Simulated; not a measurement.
Input file:

```
crystal:
  lattice:
    - [3.9484796475, 0.0, 0.0]
    - [-1.9742398237, 3.4194836811, 0.0]
    - [0.0, 0.0, 25.0598163133]
  atoms:
    - { symbol: Si, position: [0.3333333333, 0.6666666667, 0.2705394201] }
    - { symbol: Ge, position: [0.6666666667, 0.3333333333, 0.2413553677] }
    - { symbol: H, position: [0.3333333333, 0.6666666667, 0.33040578] }
    - { symbol: H, position: [0.6666666667, 0.3333333333, 0.1795703505] }
    - { symbol: Si, position: [0.1666666667, 1.6666666667, 0.5251266077] }
    - { symbol: Ge, position: [0.5, 1.3333333333, 0.4959425553] }
    - { symbol: H, position: [0.1666666667, 1.6666666667, 0.5849929676] }
    - { symbol: H, position: [0.5, 1.3333333333, 0.4341575381] }
basis:
  ecutwfc: 420
kpoints:
  mp_grid: { grid: [9, 9, 1] }
hamiltonian:
  xc: pbe
  dispersion: d3bj
scf:
  occupations: { method: gaussian, width: 0.05 }
output:
  forces: true
  eigenvalues: true
  write_density: true
  write_potential: true
  elf: true
  volumetric_format: npy
efield:
  axis: 3
  dipole_correction: true
  ramp_width: 0.04
```

Command:

```sh
dft run input.yaml --threads 1 --pin off --max-ram 3072MiB --backend cpu --events-out ev --progress --plain --runs-dir out
```

Method: DFT PBE+D3(BJ), scalar-relativistic, plane waves, PAW.

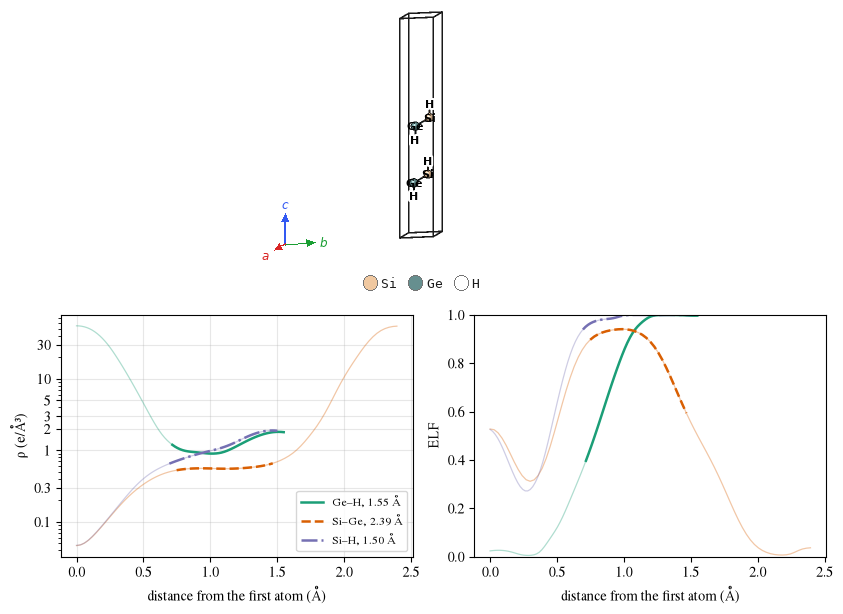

SiGeH2 (slab). Valence pseudo-density and ELF along straight lines between neighbouring atoms. Thin, pale parts lie inside the atomic spheres. The structure is drawn too.

Core electrons are frozen (PAW), and the valence fields are smoothed inside the atomic spheres.

> Compare the contacts.

Ge–H (1.55 Å): the density is about 1 e/Å³ at the midpoint; the ELF climbs to about 1 towards the hydrogen.
Si–Ge (2.39 Å): ρ at the midpoint is about 0.56 e/Å³; the ELF peaks at about 0.95 between the atoms, as expected for localised, covalent bonding.
Si–H (1.50 Å): ρ is about 0.71 e/Å³ halfway; the ELF climbs to about 1 towards the hydrogen; a covalent bond by its length.

Timing: the PBE+D3(BJ) single point behind this (8 atoms in its input) took 48 s of wall time on one thread of Arm Neoverse V1, with a peak memory of 0.62 GiB. The host was shared, and the program was a development build.
